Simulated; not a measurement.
## Single-point calculation of Yb$_{3}$Si$_{6}$C (part 1 of 2)

The run: single-point calculation of Yb$_{3}$Si$_{6}$C (slab, 10 atoms in the cell). Method and program: DFT PBEsol, scalar-relativistic, plane waves, PAW, no spin polarisation.

It belongs to a series of runs on one base structure; here: C lifted by +3.00 A from its best place. Figures and captions count atoms from 1; the log counts them from 0 in places.

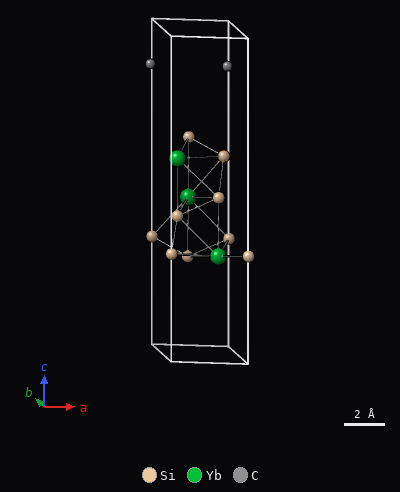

*The structure as given in the input (ball-and-stick view of the cell of the calculation, with the vacuum cut short, seen slightly off an axis).*

## Input
```yaml
crystal:
  lattice:
    - [4.0029383292, 0.0, 0.0]
    - [-2.0014691646, 5.1530976334, 0.0]
    - [0.0, 0.0, 24.9848329924]
  atoms:
    - { symbol: Si, position: [0.4385693389, 0.8771386777, 0.3402063965] }
    - { symbol: Yb, position: [0.7262832066, 0.4525664132, 0.3573162996] }
    - { symbol: Si, position: [0.0139970743, 0.0279941487, 0.3744262027] }
    - { symbol: Si, position: [0.1648525454, 0.3297050908, 0.442865815] }
    - { symbol: Yb, position: [0.4516631135, 0.903439457, 0.4630169641] }
    - { symbol: Si, position: [0.7408204022, 0.4818931205, 0.4779577639] }
    - { symbol: Si, position: [0.8748090717, 0.7496508861, 0.5549777055] }
    - { symbol: Yb, position: [0.1655192425, 0.3306948472, 0.5623970412] }
    - { symbol: Si, position: [0.4669200393, 0.9338161063, 0.5860481315] }
    - { symbol: C, position: [0.9669200393, 0.9338161063, 0.7355527341] }
basis:
  ecutwfc: 420
kpoints:
  mp_grid: { grid: [8, 6, 1] }
hamiltonian:
  xc: pbesol
scf:
  occupations: { method: gaussian, width: 0.1 }
output:
  forces: true
  eigenvalues: true
  write_density: true
  write_potential: true
  elf: true
  volumetric_format: npy
efield:
  axis: 3
  dipole_correction: true
  ramp_width: 0.04
```

Launch command:
```bash
dft run input.yaml --threads 4 --pin off --max-ram 10240MiB --backend cpu --events-out ev --progress --plain --runs-dir out
```

## Output
```
Engine: dft, aarch64-unknown-linux-gnu
Pseudopotentials: kind: paw
Pseudopotential: Si, paw, valence charge 4, recommended cutoff 420 eV (normal), Si.paw
Pseudopotential: Yb, paw, valence charge 24, recommended cutoff 420 eV (normal), Yb.paw
Pseudopotential: C, paw, valence charge 4, recommended cutoff 420 eV (normal), C.paw
Functional definition: PBEsol
  exchange = pbesol_x
  correlation = pbesol_c
Crystal: 10 atoms, lattice volume = 515.375 Å³
Basis set: ecut = 420 eV, 10093 PW (Γ), exchange–correlation on 54×80×360 points (8 copies of the dense FFT grid, shifted against one another)
Bands: 60, of which v1, the nominal top of the filled ones, is band 50 counted from 1 (49 counted from 0)
Symmetry: 1 space group operations
Space group: P1 (ITA 1), of the structure as read, at distance tolerance 8.0e-5 Å
k-points: 26 of 48 (time reversal used)
Non-local potential: Si, projectors of the file, l = 0: 2, l = 1: 2, l = 2: 2
Non-local potential: Yb, projectors of the file, l = 0: 3, l = 1: 2, l = 2: 2, l = 3: 3
Non-local potential: C, projectors of the file, l = 0: 2, l = 1: 2, l = 2: 1
PAW form: soft (Blöchl's): semilocal exchange-correlation on the pseudo side does not see the compensation charge
PAW frozen core: Si, regenerated for the run's functional, and the local potential with it (the file was generated under x = pbe(κ = 0.804, μ = 0.2195149727645171), c = pbe(β = 0.06672455060314922))
PAW frozen core: Yb, regenerated for the run's functional, and the local potential with it (the file was generated under x = pbe(κ = 0.804, μ = 0.2195149727645171), c = pbe(β = 0.06672455060314922))
PAW frozen core: C, regenerated for the run's functional, and the local potential with it (the file was generated under x = pbe(κ = 0.804, μ = 0.2195149727645171), c = pbe(β = 0.06672455060314922))
PAW one-centre angular grid: Si, 110 points (default); XC on 64 Gauss nodes
PAW one-centre angular grid: Yb, 590 points (default); XC on 64 Gauss nodes
PAW one-centre angular grid: C, 110 points (default); XC on 64 Gauss nodes
Initial density: superposition of atomic densities (neutral atoms: chi_scale 0, normalization atom), corrected by the library's trained network
Initial wavefunctions: pseudopotential atomic-orbital guess
Functional: x = pbesol(κ = 0.804, μ = 0.12345679012345678), c = pbesol(β = 0.046)
SCF iter   1: F=—  HF=-44999.331687 eV  |F-HF|=—  |Δ(HF+E_count)|=         —  Δρ=3.92e-2  dr2=7.77e1  ethr=1.77e-3  p=-0.084 e·Å  D=-2.94e-2 V/Å  ΔV_dip=0.73 eV  dr2_dipole=4.29e1  V_vac-E_F(+/−)=5.21/4.48 eV  ⟨swp⟩=9.9  Hψ=7870  notcnv=0
efield: sawtooth ramp at fractional position 0.0179 (placed from the atoms, in the widest stretch of the axis that holds none; the zero of the levels goes with the place), width 0.0400; the density the first Hamiltonian is built on has a dipole p = -0.084 e·Å; the dipole correction subtracts the counter field D = -2.94e-2 V/Å, which shifts the + side's vacuum level by +0.73 eV against the − side's; the planar-averaged density in the ramp window peaks in size at 1.1e-5 e/Å³
preconditioner: auto → LDOS  [metal: Δε(μ)=0.001 eV  Ē_g=7.965 eV  σ=0.100 eV  W_gap=0.01  n_scr=78 (ndim 8)  ℏωp=15.9 eV  f_vac=0.556  D(μ)=26.40/eV (n_scr^D=244)  β→1.0]
SCF iter   2: F=—  HF=-44999.270861 eV  |F-HF|=—  |Δ(HF+E_count)|=   6.08e-2  Δρ=8.62e-2  dr2=6.47e1  ethr=1.77e-3  p=-0.171 e·Å  D=-5.99e-2 V/Å  ΔV_dip=1.50 eV  dr2_dipole=1.99e1  V_vac-E_F(+/−)=5.25/3.75 eV  ⟨swp⟩=3.6  Hψ=3253  notcnv=0  defer=57
SCF iter   3: F=—  HF=-44998.869098 eV  |F-HF|=—  |Δ(HF+E_count)|=   4.02e-1  Δρ=2.21e-2  dr2=2.47e0  ethr=1.77e-3  p=-0.165 e·Å  D=-5.78e-2 V/Å  ΔV_dip=1.44 eV  dr2_dipole=2.53e-1  V_vac-E_F(+/−)=5.34/3.90 eV  ⟨swp⟩=2.0  Hψ=1616  notcnv=0  defer=57
SCF iter   4: F=—  HF=-44998.817802 eV  |F-HF|=—  |Δ(HF+E_count)|=   5.13e-2  Δρ=9.05e-3  dr2=1.72e0  ethr=1.77e-3  p=-0.157 e·Å  D=-5.50e-2 V/Å  ΔV_dip=1.37 eV  dr2_dipole=8.76e-1  V_vac-E_F(+/−)=5.37/4.00 eV  ⟨swp⟩=2.1  Hψ=1947  notcnv=0  defer=42
SCF iter   5: F=—  HF=-44998.824868 eV  |F-HF|=—  |Δ(HF+E_count)|=   7.07e-3  Δρ=8.98e-3  dr2=1.13e0  ethr=1.72e-3  p=-0.166 e·Å  D=-5.84e-2 V/Å  ΔV_dip=1.46 eV  dr2_dipole=5.00e-1  V_vac-E_F(+/−)=5.41/3.95 eV  ⟨swp⟩=1.0  Hψ=1513  notcnv=0  defer=42
SCF iter   6: F=—  HF=-44998.822196 eV  |F-HF|=—  |Δ(HF+E_count)|=   2.67e-3  Δρ=6.49e-3  dr2=5.54e-1  ethr=1.13e-3  p=-0.170 e·Å  D=-5.97e-2 V/Å  ΔV_dip=1.49 eV  dr2_dipole=2.32e-1  V_vac-E_F(+/−)=5.42/3.93 eV  ⟨swp⟩=1.0  Hψ=1513  notcnv=0  defer=47
SCF iter   7: F=—  HF=-44998.821438 eV  |F-HF|=—  |Δ(HF+E_count)|=   7.58e-4  Δρ=6.14e-3  dr2=4.61e-1  ethr=5.54e-4  p=-0.172 e·Å  D=-6.02e-2 V/Å  ΔV_dip=1.50 eV  dr2_dipole=1.86e-1  V_vac-E_F(+/−)=5.43/3.93 eV  ⟨swp⟩=1.0  Hψ=1513  notcnv=0  defer=47
SCF iter   8: F=—  HF=-44998.819793 eV  |F-HF|=—  |Δ(HF+E_count)|=   1.65e-3  Δρ=5.22e-3  dr2=3.36e-1  ethr=4.61e-4  p=-0.173 e·Å  D=-6.08e-2 V/Å  ΔV_dip=1.52 eV  dr2_dipole=1.34e-1  V_vac-E_F(+/−)=5.45/3.93 eV  ⟨swp⟩=1.0  Hψ=1513  notcnv=0  defer=47
SCF iter   9: F=—  HF=-44998.817254 eV  |F-HF|=—  |Δ(HF+E_count)|=   2.54e-3  Δρ=4.43e-3  dr2=2.43e-1  ethr=3.36e-4  p=-0.175 e·Å  D=-6.13e-2 V/Å  ΔV_dip=1.53 eV  dr2_dipole=9.84e-2  V_vac-E_F(+/−)=5.46/3.93 eV  ⟨swp⟩=1.0  Hψ=1513  notcnv=0  defer=47
SCF iter  10: F=—  HF=-44998.814698 eV  |F-HF|=—  |Δ(HF+E_count)|=   2.56e-3  Δρ=3.50e-3  dr2=1.51e-1  ethr=2.43e-4  p=-0.176 e·Å  D=-6.17e-2 V/Å  ΔV_dip=1.54 eV  dr2_dipole=6.11e-2  V_vac-E_F(+/−)=5.47/3.93 eV  ⟨swp⟩=1.2  Hψ=1530  notcnv=0  defer=47
SCF iter  11: F=—  HF=-44998.811652 eV  |F-HF|=—  |Δ(HF+E_count)|=   3.05e-3  Δρ=1.61e-3  dr2=2.30e-2  ethr=1.51e-4  p=-0.179 e·Å  D=-6.29e-2 V/Å  ΔV_dip=1.57 eV  dr2_dipole=4.56e-3  V_vac-E_F(+/−)=5.50/3.93 eV  ⟨swp⟩=1.3  Hψ=1530  notcnv=0  defer=47
SCF iter  12: F=—  HF=-44998.809791 eV  |F-HF|=—  |Δ(HF+E_count)|=   1.86e-3  Δρ=6.30e-4  dr2=2.24e-3  ethr=2.30e-5  p=-0.181 e·Å  D=-6.35e-2 V/Å  ΔV_dip=1.59 eV  dr2_dipole=2.66e-4  V_vac-E_F(+/−)=5.53/3.94 eV  ⟨swp⟩=1.6  Hψ=1720  notcnv=0  defer=46
SCF iter  13: F=—  HF=-44998.811077 eV  |F-HF|=—  |Δ(HF+E_count)|=   1.29e-3  Δρ=4.02e-4  dr2=1.08e-3  ethr=2.24e-6  p=-0.181 e·Å  D=-6.37e-2 V/Å  ΔV_dip=1.59 eV  dr2_dipole=8.82e-6  V_vac-E_F(+/−)=5.53/3.94 eV  ⟨swp⟩=2.0  Hψ=2050  notcnv=0  defer=46
SCF iter  14: F=—  HF=-44998.812131 eV  |F-HF|=—  |Δ(HF+E_count)|=   1.05e-3  Δρ=4.83e-4  dr2=1.65e-3  ethr=1.08e-6  p=-0.182 e·Å  D=-6.37e-2 V/Å  ΔV_dip=1.59 eV  dr2_dipole=1.16e-6  V_vac-E_F(+/−)=5.53/3.94 eV  ⟨swp⟩=2.2  Hψ=2018  notcnv=0  defer=46
SCF iter  15: F=—  HF=-44998.812183 eV  |F-HF|=—  |Δ(HF+E_count)|=   5.24e-5  Δρ=2.35e-4  dr2=6.57e-4  ethr=1.08e-6  p=-0.181 e·Å  D=-6.37e-2 V/Å  ΔV_dip=1.59 eV  dr2_dipole=3.61e-5  V_vac-E_F(+/−)=5.53/3.94 eV  ⟨swp⟩=1.0  Hψ=1514  notcnv=0  defer=46
SCF iter  16: F=—  HF=-44998.812154 eV  |F-HF|=—  |Δ(HF+E_count)|=   2.92e-5  Δρ=7.82e-5  dr2=6.68e-5  ethr=6.57e-7  p=-0.181 e·Å  D=-6.36e-2 V/Å  ΔV_dip=1.59 eV  dr2_dipole=3.78e-7  V_vac-E_F(+/−)=5.53/3.94 eV  ⟨swp⟩=1.0  Hψ=1526  notcnv=0  defer=46
SCF iter  17: F=—  HF=-44998.812062 eV  |F-HF|=—  |Δ(HF+E_count)|=   9.23e-5  Δρ=7.38e-5  dr2=3.94e-5  ethr=6.68e-8  p=-0.181 e·Å  D=-6.35e-2 V/Å  ΔV_dip=1.59 eV  dr2_dipole=2.73e-6  V_vac-E_F(+/−)=5.53/3.94 eV  ⟨swp⟩=2.0  Hψ=2347  notcnv=0  defer=46
SCF iter  18: F=—  HF=-44998.812064 eV  |F-HF|=—  |Δ(HF+E_count)|=   2.46e-6  Δρ=3.43e-5  dr2=1.52e-5  ethr=3.94e-8  p=-0.181 e·Å  D=-6.35e-2 V/Å  ΔV_dip=1.59 eV  dr2_dipole=5.97e-6  V_vac-E_F(+/−)=5.53/3.94 eV  ⟨swp⟩=1.0  Hψ=1516  notcnv=0  defer=46
SCF iter  19: F=—  HF=-44998.812066 eV  |F-HF|=—  |Δ(HF+E_count)|=   2.14e-6  Δρ=6.31e-5  dr2=4.80e-5  ethr=1.52e-8  p=-0.181 e·Å  D=-6.34e-2 V/Å  ΔV_dip=1.59 eV  dr2_dipole=1.67e-5  V_vac-E_F(+/−)=5.52/3.94 eV  ⟨swp⟩=1.2  Hψ=1532  notcnv=0  defer=46  recentre
SCF iter  20: F=—  HF=-44998.812064 eV  |F-HF|=—  |Δ(HF+E_count)|=   2.41e-6  Δρ=2.02e-5  dr2=5.23e-6  ethr=1.52e-8  p=-0.181 e·Å  D=-6.34e-2 V/Å  ΔV_dip=1.58 eV  dr2_dipole=7.72e-7  V_vac-E_F(+/−)=5.52/3.94 eV  ⟨swp⟩=1.0  Hψ=1514  notcnv=0  defer=46
SCF iter  21: F=—  HF=-44998.812064 eV  |F-HF|=—  |Δ(HF+E_count)|=   1.01e-7  Δρ=1.08e-5  dr2=9.49e-7  ethr=5.23e-9  p=-0.180 e·Å  D=-6.34e-2 V/Å  ΔV_dip=1.58 eV  dr2_dipole=2.74e-8  V_vac-E_F(+/−)=5.52/3.94 eV  ⟨swp⟩=1.5  Hψ=1577  notcnv=0  defer=46
SCF iter  22: F=—  HF=-44998.812064 eV  |F-HF|=—  |Δ(HF+E_count)|=   8.40e-7  Δρ=1.10e-5  dr2=1.30e-6  ethr=9.49e-10  p=-0.180 e·Å  D=-6.33e-2 V/Å  ΔV_dip=1.58 eV  dr2_dipole=4.07e-7  V_vac-E_F(+/−)=5.52/3.94 eV  ⟨swp⟩=2.0  Hψ=2503  notcnv=0  defer=46
SCF iter  23: F=-44998.812065 eV  HF=-44998.812065 eV  |F-HF|=8.10e-7  |Δ(HF+E_count)|=   1.62e-7  Δρ=3.39e-6  dr2=9.25e-8  ethr=1.00e-10  p=-0.180 e·Å  D=-6.33e-2 V/Å  ΔV_dip=1.58 eV  dr2_dipole=2.03e-8  V_vac-E_F(+/−)=5.52/3.94 eV  ⟨swp⟩=21.2  Hψ=15832  notcnv=0
SCF 1 converged in 23 iterations: F = -44998.812065 eV  dr2 = 9.25e-8
  greatest PAW one-centre occupation: 0.997 electrons in one spin orbital (limit 2), on the Yb atom at site 4 (counted from 0), in its partial waves of l = 0
```

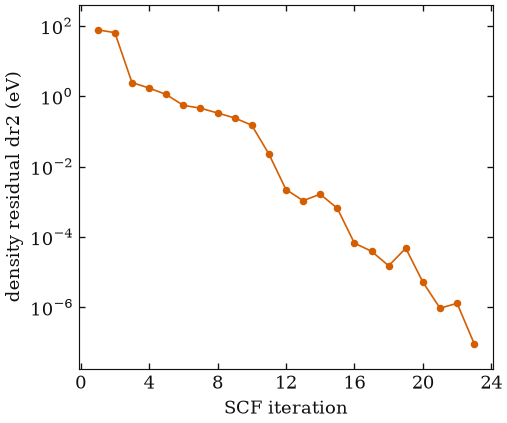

*Convergence of the self-consistent field: density residual dr2 against the SCF iteration.*

The residual comes down, with one marked jump up, by a factor of about 3, at step 19.

Run time: the PBEsol single point behind this (10 atoms in its input) took 49 s of wall time on 4 threads of Arm Neoverse V1, with a peak memory of 1.3 GiB. The host was shared, and the program was a development build.
